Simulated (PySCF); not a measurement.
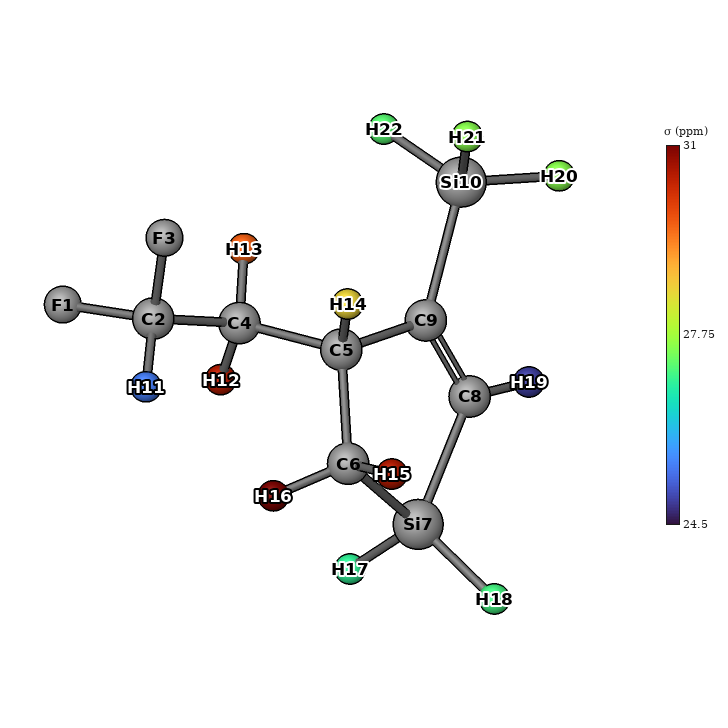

Atoms are coloured by their isotropic NMR shieldings (H only, the others grey). Computed geometry: GFN2-xTB optimisation. No frequency run is at hand to confirm it as a minimum. Level of theory: GIAO PBE0/pcSseg-1 NMR shielding, non-relativistic, gas phase (PySCF 2.14.0).

Which H atom is the most shielded (lowest chemical shift)?

Answer. H16 (30.96 ppm).

Which H atom is the least shielded (highest chemical shift)?

Answer. H19 (24.92 ppm).

How wide is the range of H shifts?

Answer. 6.04 ppm.

List the isotropic NMR shieldings of the H atoms.

```csv
atom,σ (ppm)
H11,25.49
H12,30.47
H13,29.63
H14,28.53
H15,30.52
H16,30.96
H17,26.96
H18,27.11
H19,24.92
H20,27.53
H21,27.52
H22,27.23
```

The geometry is semi-empirical. Around Si such bond lengths and angles can be off by a tenth of an ångström or more and by several degrees, and values that hang on the shape move with them.

Timing: the PBE0/pcSseg-1 NMR shielding run behind this (22 atoms in its input) took 2.9 min (wall time) on one thread of Intel Xeon at 2.5 GHz, with a peak memory of 1 GiB. The host was shared with other jobs.
